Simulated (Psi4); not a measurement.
# Li4H4 ((LiH)4 ring) at MP2/def2-SVPD

Aim: the vertical ionisation energy of Li4H4 ((LiH)4 ring) at MP2/def2-SVPD, from 2 runs. 

Program for the calculation: Psi4 1.11.

### 1 The structure to begin with

Li4H4: 8 atoms, total charge 0, spin state singlet. The shape comes from GFN2-xTB, which is rough for such elements, and wasn't checked as a minimum.

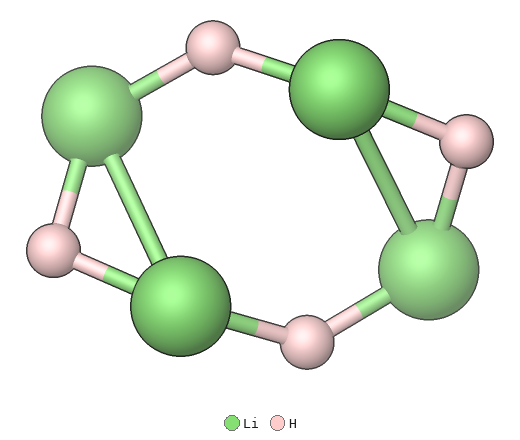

The structure, seen from a chosen angle (lithium green, hydrogen pink).

### 2 The energy at MP2/def2-SVPD

File h4li4.xyz:

```xyz
8
H4Li4
Li    -1.115520     0.420030     1.699040
H     -1.201690     1.151130     0.305550
Li    -0.324680     1.149850    -0.988510
H     -0.071580     0.353000    -2.302380
Li     0.409450    -1.062390    -1.735090
H      1.040870    -1.298550    -0.311700
Li     1.052250    -0.483230     1.022000
H      0.210880    -0.229830     2.311080
```

File calc.py:

```python
import psi4

psi4.set_memory('1600 MB')
psi4.set_num_threads(1)
psi4.set_output_file('h4li4.out', False)

with open('h4li4.xyz') as f:
    atoms = ''.join(f.readlines()[2:])
m = psi4.geometry('0 1\n' + atoms + 'symmetry c1')

options = {'basis': 'def2-SVPD', 'puream': True, 'e_convergence': 1e-09, 'd_convergence': 1e-08, 'scf_type': 'pk', 'num_frozen_docc': 0, 'mp2_type': 'conv'}
psi4.set_options(options)

e, wfn = psi4.energy("mp2", return_wfn=True)
print(f'total energy {e:.8f} hartree = {e * 27.211386:.5f} eV')
```

Launch:

```console
$ python calc.py
```

h4li4.out:

```text
[...]
  Running in c1 symmetry.
[...]
  Nuclear repulsion =   22.743850395471192
[...]
  Multiplicity = 1
[...]
  Nalpha       = 8
  Nbeta        = 8
[...]
    Number of basis functions: 80
[...]
   @RHF iter   1:   -32.06887895742956   -8.64772e-01   2.17444e-03 ADIIS/DIIS
[...]
   @RHF iter   8:   -32.09776463303332   -1.66693e-11   4.59031e-09 DIIS
[...]
    Orbital Energies [Eh]
    ---------------------
    Doubly Occupied:
       1A     -2.382896     2A     -2.382737     3A     -2.376261
       4A     -2.376160     5A     -0.403036     6A     -0.375067
       7A     -0.354478     8A     -0.354015
[...]
  @RHF Final Energy:   -32.09776463303332
   => Energetics <=
    Nuclear Repulsion Energy =             22.7438503954711919
    One-Electron Energy =                 -87.6739298284990412
    Two-Electron Energy =                  32.8323147999945348
    Total Energy =                        -32.0977646330333215
[...]
 Multipole Moments:
 ------------------------------------------------------------------------------------
     Multipole            Electronic (a.u.)      Nuclear  (a.u.)        Total (a.u.)
 ------------------------------------------------------------------------------------
 L = 1.  Multiply by 2.5417464519 to convert [e a0] to [Debye]
 Dipole X            :          0.0269971           -0.0404516           -0.0134545
 Dipole Y            :          0.0488110           -0.0456138            0.0031971
 Dipole Z            :         -0.0157960            0.0048049           -0.0109911
 Magnitude           :                                                    0.0176649
[...]
	SCS-MP2 Total Energy (a.u.)        :   -32.23273439624370
	SOS-MP2 Total Energy (a.u.)        :   -32.23112626270751
	SCSN-MP2 Total Energy (a.u.)       :   -32.10625557810440
[...]
	SOS-PI-MP2 Total Energy (a.u.)     :   -32.25335320098654
[...]
	MP2 Total Energy (a.u.)            :   -32.21372372503704
[...]
```

The script printed:

```text
total energy -32.21372373 hartree = -876.58007 eV
```

Run time: 4.5 s. Hardware: 1 thread of Intel Xeon Platinum 8488C (Sapphire Rapids), shared host; peak memory 0.34 GiB.

### 3 The doublet cation

File run.py:

```python
import psi4

psi4.set_memory('1600 MB')
psi4.set_num_threads(1)
psi4.set_output_file('run.log', False)

geom = psi4.geometry("""
1 2
Li    -1.115520     0.420030     1.699040
H     -1.201690     1.151130     0.305550
Li    -0.324680     1.149850    -0.988510
H     -0.071580     0.353000    -2.302380
Li     0.409450    -1.062390    -1.735090
H      1.040870    -1.298550    -0.311700
Li     1.052250    -0.483230     1.022000
H      0.210880    -0.229830     2.311080
symmetry c1
""")

psi4.set_options({
    'basis': 'def2-SVPD',
    'reference': 'uhf',
    'puream': True,
    'e_convergence': 1e-09,
    'd_convergence': 1e-08,
    'scf_type': 'pk',
    'num_frozen_docc': 0,
    'mp2_type': 'conv',
    'maxiter': 200,
})

E, wfn = psi4.energy("mp2", molecule=geom, return_wfn=True)
print(f'mp2 energy: {E:.10f} Eh')
```

Launch:

```console
$ python run.py
```

run.log:

```text
[...]
  Running in c1 symmetry.
[...]
  Nuclear repulsion =   22.743850395471192
[...]
  Multiplicity = 2
[...]
  Nalpha       = 8
  Nbeta        = 7
[...]
    Number of basis functions: 80
[...]
   @UHF iter   1:   -31.74900461733627   -5.44897e-01   1.51405e-03 DIIS/ADIIS
[...]
   @UHF iter  21:   -31.76958930647663   -4.90985e-12   2.29444e-09 DIIS
[...]
   @S^2 Observed:                8.097445801E-01
[...]
    Orbital Energies [Eh]
    ---------------------
    Alpha Occupied:
       1A     -2.594917     2A     -2.593310     3A     -2.591907
       4A     -2.590409     5A     -0.685232     6A     -0.683211
       7A     -0.595199     8A     -0.568320
    Alpha Virtual:
       9A     -0.114189    10A     -0.089776    11A     -0.081371
      12A     -0.068522    13A     -0.065380    14A     -0.064048
      15A     -0.058724    16A     -0.042457    17A     -0.026693
      18A     -0.015540    19A     -0.010748    20A     -0.008132
      21A     -0.004151    22A     -0.000102    23A      0.000630
      24A      0.005024    25A      0.007078    26A      0.014332
[...]
  @UHF Final Energy:   -31.76958930647663
   => Energetics <=
    Nuclear Repulsion Energy =             22.7438503954711919
    One-Electron Energy =                 -84.2131193601158259
    Two-Electron Energy =                  29.6996796581680087
    Total Energy =                        -31.7695893064766253
  UHF NO Occupations:
  HONO-2 :    6  A 1.9945301
  HONO-1 :    7  A 1.9767545
[...]
 Multipole Moments:
 ------------------------------------------------------------------------------------
     Multipole            Electronic (a.u.)      Nuclear  (a.u.)        Total (a.u.)
 ------------------------------------------------------------------------------------
 L = 1.  Multiply by 2.5417464519 to convert [e a0] to [Debye]
 Dipole X            :          0.1301671           -0.0404516            0.0897155
 Dipole Y            :          0.0784829           -0.0456138            0.0328691
 Dipole Z            :         -0.0223524            0.0048049           -0.0175475
 Magnitude           :                                                    0.0971451
[...]
	SCS-MP2 Total Energy (a.u.)        :   -31.88886034206933
	SOS-MP2 Total Energy (a.u.)        :   -31.88669780051152
	SCSN-MP2 Total Energy (a.u.)       :   -31.78100752590189
[...]
	SOS-PI-MP2 Total Energy (a.u.)     :   -31.90621588285066
[...]
	MP2 Total Energy (a.u.)            :   -31.87366734284581
[...]
```

On the terminal:

```text
mp2 energy: -31.8736673428 Eh
```

Wall time 4.8 s (1 thread of Intel Xeon Platinum 8488C (Sapphire Rapids), shared host); peak memory 0.34 GiB.

### 4 What came out

Level: MP2/def2-SVPD.

| quantity | value |
| --- | --- |
| singlet Li4H4: total energy | -32.21372 Eh |
| singlet Li4H4: HOMO energy (Hartree–Fock orbitals) | -9.63 eV |
| singlet Li4H4: LUMO energy (Hartree–Fock orbitals) | 0.70 eV |
| singlet Li4H4: HOMO–LUMO gap (Hartree–Fock orbitals) | 10.33 eV |
| singlet Li4H4: correlation energy | -116.0 mEh |
| doublet cation: total energy | -31.87367 Eh |
| doublet cation: HOMO energy (Hartree–Fock orbitals) (highest over α and β) | -12.01 eV |
| doublet cation: LUMO energy (Hartree–Fock orbitals) (lowest over α and β) | -8.33 eV |
| doublet cation: correlation energy | -104.1 mEh |
| doublet cation: ⟨S²⟩ of the reference determinant | 0.810 |
| vertical ionisation energy (to the doublet cation) | 9.253 eV |

In words: Removing an electron at fixed nuclei costs 9.25 eV (213 kcal/mol).
